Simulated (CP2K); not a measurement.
# SnH2O2 (SMILES [OH][Sn][OH]): revPBE-D3(BJ)/TZV2P-MOLOPT-PBE-GTH (core potential)

Aim: the vertical ionisation energy of SnH2O2 at revPBE-D3(BJ)/TZV2P-MOLOPT-PBE-GTH (core potential), from 2 runs. 

Program for the calculation: CP2K 2026.2.

1 further run of the same task is left out (set aside as unsound or not needed).

## 1. The system as given

The species is SnH2O2 (5 atoms), meant as a singlet with charge 0. SMILES: `[OH][Sn][OH]`. The shape is that of a PBE0-D4/def2-TZVP optimisation. This is one conformer, not always the lowest.

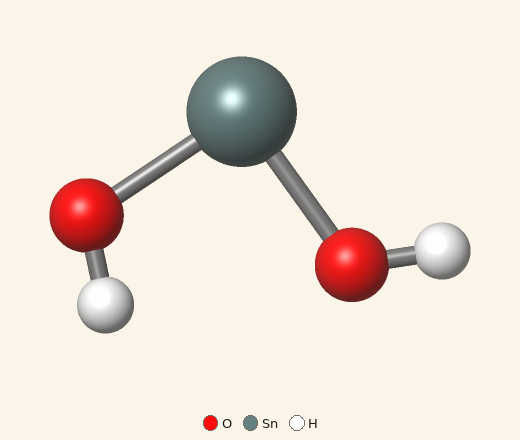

The structure, seen from a chosen angle (oxygen red, tin teal, hydrogen white).

## 2. The energy at revPBE-D3(BJ)/TZV2P-MOLOPT-PBE-GTH (core potential)

The input, gas.inp:

```
&GLOBAL
  PROJECT gas
  RUN_TYPE ENERGY
  PRINT_LEVEL MEDIUM
&END GLOBAL
&FORCE_EVAL
  METHOD QS
  &DFT
    BASIS_SET_FILE_NAME BASIS_MOLOPT_UZH
    POTENTIAL_FILE_NAME POTENTIAL_UZH
    &QS
      METHOD GPW
      EPS_DEFAULT 1.0E-10
    &END QS
    &MGRID
      CUTOFF 400
      REL_CUTOFF 50
      NGRIDS 4
    &END MGRID
    &POISSON
      PERIODIC NONE
      POISSON_SOLVER MULTIPOLE
    &END POISSON
    &SCF
      SCF_GUESS ATOMIC
      EPS_SCF 1.0E-06
      MAX_SCF 30
      &OT
        MINIMIZER DIIS
        PRECONDITIONER FULL_ALL
      &END OT
      &OUTER_SCF
        EPS_SCF 1.0E-06
        MAX_SCF 10
      &END OUTER_SCF
    &END SCF
    &XC
      &XC_FUNCTIONAL
        &PBE
          PARAMETRIZATION REVPBE
        &END PBE
      &END XC_FUNCTIONAL
      &VDW_POTENTIAL
        POTENTIAL_TYPE PAIR_POTENTIAL
        &PAIR_POTENTIAL
          TYPE DFTD3(BJ)
          PARAMETER_FILE_NAME dftd3.dat
          REFERENCE_FUNCTIONAL revPBE
          R_CUTOFF 15
        &END PAIR_POTENTIAL
      &END VDW_POTENTIAL
    &END XC
    &PRINT
      &MOMENTS
        PERIODIC F
        REFERENCE COM
        MAX_MOMENT 1
      &END MOMENTS
      &MO_CUBES
        NLUMO 5
        NHOMO -1
        WRITE_CUBE F
      &END MO_CUBES
      &HIRSHFELD OFF
      &END HIRSHFELD
    &END PRINT
  &END DFT
  &SUBSYS
    &CELL
      ABC 10.5 8.6 8.6
      PERIODIC NONE
    &END CELL
    &COORD
      O     -0.984300     0.177800    -0.613800
      Sn    -0.153700    -0.943900     0.800900
      O      1.561800     0.002900     0.636100
      H     -1.901200    -0.005600    -0.831400
      H      1.527200     0.695100    -0.033300
    &END COORD
    &TOPOLOGY
      &CENTER_COORDINATES
      &END CENTER_COORDINATES
    &END TOPOLOGY
    &KIND O
      BASIS_SET TZV2P-MOLOPT-PBE-GTH-q6
      POTENTIAL GTH-PBE-q6
    &END KIND
    &KIND Sn
      BASIS_SET TZV2P-MOLOPT-PBE-GTH-q14
      POTENTIAL GTH-PBE-q14
    &END KIND
    &KIND H
      BASIS_SET TZV2P-MOLOPT-PBE-GTH-q1
      POTENTIAL GTH-PBE-q1
    &END KIND
  &END SUBSYS
&END FORCE_EVAL
```

The run is started by

```bash
$ OMP_NUM_THREADS=1 cp2k.psmp gas.inp > gas.out
```

Standard output:

```text
CP2K| version string:                                       CP2K version 2026.2
[...]
 GLOBAL| Method name                                                        CP2K
[...]
 GLOBAL| Run type                                                         ENERGY
[...]
 DFT| Spin restricted Kohn-Sham (RKS) calculation                            RKS
 DFT| Multiplicity                                                             1
[...]
 DFT| Charge                                                                   0
[...]
 FUNCTIONAL| PBE:
[...]
 QS| Method:                                                                 GPW
[...]
 QS| Density cutoff [a.u.]:                                                200.0
[...]
 QS| Relative density cutoff [a.u.]:                                        25.0
[...]
                             - Atoms:                                          5
[...]
                             - Spherical basis functions:                    127
[...]
 Number of electrons:                                                         28
[...]
     1 OT DIIS     0.15E+00    0.7     0.19891638       -97.6852019641 -9.77E+01
[...]
     9 OT DIIS     0.15E+00    0.7     0.00000063      -100.8704692124 -4.23E-10
  *** SCF run converged in     9 steps ***
[...]
  Overlap energy of the core charge distribution:               0.00000006250596
  Self energy of the core charge distribution:               -193.25189544166014
  Core Hamiltonian energy:                                     56.69524416657100
  Hartree energy:                                              51.72847198389611
  Exchange-correlation energy:                                -16.03559034836614
  Dispersion energy:                                           -0.00669963536985
  Total energy:                                              -100.87046921242305
[...]
                     Mulliken Population Analysis
 #  Atom  Element  Kind  Atomic population                           Net charge
       1     O        1          6.530654                             -0.530654
       2     Sn       2         13.185621                              0.814379
       3     O        1          6.539042                             -0.539042
       4     H        3          0.892247                              0.107753
       5     H        3          0.852434                              0.147566
 # Total charge                             28.000000                 -0.000000
[...]
  Dipole moment [Debye]
    X= -0.2089848E+01 Y= -0.1035945E+01 Z=  0.9421119E-01  Total=      2.3344211
[...]
 WARNING : did not converge in ot_eigensolver
 number of iterations          299  exceeded maximum
 current gradient / target gradient   9.4305081142562045E-004  /    1.0000000000000001E-005
[...]
 HOMO - LUMO gap [eV] :    3.630545
 ENERGY| Total FORCE_EVAL ( QS ) energy [hartree]           -100.870469212423046
[...]
```

It took 29 s on 1 thread of AMD EPYC 9R45 (Zen 5), shared host; peak memory 0.7 GiB.

## 3. The doublet cation, same level

The input, molecule.xyz:

```xyz
5

O     -0.984300     0.177800    -0.613800
Sn    -0.153700    -0.943900     0.800900
O      1.561800     0.002900     0.636100
H     -1.901200    -0.005600    -0.831400
H      1.527200     0.695100    -0.033300
```

The input, job.inp:

```
&GLOBAL
    PROJECT job
    RUN_TYPE ENERGY
    PRINT_LEVEL MEDIUM
&END GLOBAL

&FORCE_EVAL
    METHOD QUICKSTEP
    &DFT
        BASIS_SET_FILE_NAME BASIS_MOLOPT_UZH
        POTENTIAL_FILE_NAME POTENTIAL_UZH
        CHARGE 1
        MULTIPLICITY 2
        UKS T
        &QS
            METHOD GPW
            EPS_DEFAULT 1.0E-10
        &END QS
        &MGRID
            CUTOFF 400
            REL_CUTOFF 50
            NGRIDS 4
        &END MGRID
        &POISSON
            PERIODIC NONE
            POISSON_SOLVER MULTIPOLE
        &END POISSON
        &SCF
            SCF_GUESS ATOMIC
            EPS_SCF 1.0E-05
            MAX_SCF 40
            &OT ON
                MINIMIZER DIIS
                PRECONDITIONER FULL_ALL
            &END OT
            &OUTER_SCF
                EPS_SCF 1.0E-05
                MAX_SCF 2
            &END OUTER_SCF
        &END SCF
        &XC
            &XC_FUNCTIONAL
                &PBE
                    PARAMETRIZATION REVPBE
                &END PBE
            &END XC_FUNCTIONAL
            &VDW_POTENTIAL
                POTENTIAL_TYPE PAIR_POTENTIAL
                &PAIR_POTENTIAL
                    TYPE DFTD3(BJ)
                    PARAMETER_FILE_NAME dftd3.dat
                    REFERENCE_FUNCTIONAL revPBE
                    R_CUTOFF 15
                &END PAIR_POTENTIAL
            &END VDW_POTENTIAL
        &END XC
        &PRINT
            &MOMENTS
                PERIODIC F
                REFERENCE COM
                MAX_MOMENT 1
            &END MOMENTS
            &MO_CUBES
                NLUMO 2
                NHOMO -1
                WRITE_CUBE F
            &END MO_CUBES
            &HIRSHFELD OFF
            &END HIRSHFELD
        &END PRINT
    &END DFT
    &SUBSYS
        &CELL
            ABC [angstrom] 10.5 8.6 8.6
            PERIODIC NONE
        &END CELL
        &TOPOLOGY
            COORD_FILE_NAME molecule.xyz
            COORD_FILE_FORMAT XYZ
            &CENTER_COORDINATES
            &END CENTER_COORDINATES
        &END TOPOLOGY
        &KIND O
            BASIS_SET TZV2P-MOLOPT-PBE-GTH-q6
            POTENTIAL GTH-PBE-q6
        &END KIND
        &KIND Sn
            BASIS_SET TZV2P-MOLOPT-PBE-GTH-q14
            POTENTIAL GTH-PBE-q14
        &END KIND
        &KIND H
            BASIS_SET TZV2P-MOLOPT-PBE-GTH-q1
            POTENTIAL GTH-PBE-q1
        &END KIND
    &END SUBSYS
&END FORCE_EVAL
```

The run is started by

```bash
$ OMP_NUM_THREADS=1 cp2k.psmp job.inp > job.out
```

Standard output, shortened:

```text
CP2K| version string:                                       CP2K version 2026.2
[...]
 GLOBAL| Method name                                                        CP2K
[...]
 GLOBAL| Run type                                                         ENERGY
[...]
 DFT| Spin unrestricted (spin-polarized) Kohn-Sham calculation               UKS
 DFT| Multiplicity                                                             2
[...]
 DFT| Charge                                                                   1
[...]
 FUNCTIONAL| PBE:
[...]
 QS| Method:                                                                 GPW
[...]
 QS| Density cutoff [a.u.]:                                                200.0
[...]
 QS| Relative density cutoff [a.u.]:                                        25.0
[...]
                             - Atoms:                                          5
[...]
                             - Spherical basis functions:                    127
[...]
 Number of electrons:                                                         14
[...]
     1 OT DIIS     0.15E+00    1.1     0.10558135       -97.1637584944 -9.72E+01
[...]
    19 OT DIIS     0.15E+00    1.3     0.00000500      -100.5242988755 -8.30E-08
  *** SCF run converged in    19 steps ***
[...]
  Overlap energy of the core charge distribution:               0.00000006250596
  Self energy of the core charge distribution:               -193.25189544166014
  Core Hamiltonian energy:                                     56.41198029382670
  Hartree energy:                                              52.06393229599755
  Exchange-correlation energy:                                -15.74161645080762
  Dispersion energy:                                           -0.00669963536985
  Total energy:                                              -100.52429887550740
[...]
                     Mulliken Population Analysis
 #  Atom  Element  Kind  Atomic population (alpha,beta) Net charge  Spin moment
       1     O        1         3.333580     3.020954    -0.354534     0.312625
       2     Sn       2         6.532040     6.080572     1.387388     0.451468
       3     O        1         3.307004     3.075205    -0.382209     0.231799
[...]
  Dipole moment [Debye]
    X= -0.2253532E+01 Y= -0.7846915E+00 Z= -0.2202796E+00  Total=      2.3963874
[...]
 HOMO - LUMO gap [eV] :    0.692959
 ENERGY| Total FORCE_EVAL ( QS ) energy [hartree]           -100.524298875507398
[...]
```

Wall time 73 s (1 thread of AMD EPYC 9R45 (Zen 5), shared host); peak memory 0.87 GiB.

## 4. What came out

Level: revPBE-D3(BJ)/TZV2P-MOLOPT-PBE-GTH (core potential).

| quantity | value |
| --- | --- |
| singlet SnH2O2: total energy | -100.87047 Eh |
| singlet SnH2O2: dipole moment | 2.33 D |
| singlet SnH2O2: HOMO energy | -6.23 eV |
| singlet SnH2O2: LUMO energy | -2.60 eV |
| singlet SnH2O2: HOMO–LUMO gap | 3.63 eV |
| singlet SnH2O2: dispersion energy | -17.59 kJ/mol |
| doublet cation: total energy | -100.52430 Eh |
| doublet cation: HOMO energy (highest over α and β) | -13.32 eV |
| doublet cation: LUMO energy (lowest over α and β) | -12.63 eV |
| doublet cation: dispersion energy | -17.59 kJ/mol |
| doublet cation: ⟨S²⟩ | 0.755 |
| vertical ionisation energy (to the doublet cation) | 9.420 eV |

In words: The vertical ionisation energy comes to 9.42 eV (909 kJ/mol). −ε(HOMO) before ionisation, 6.23 eV, is 3.19 eV below this ionisation energy.
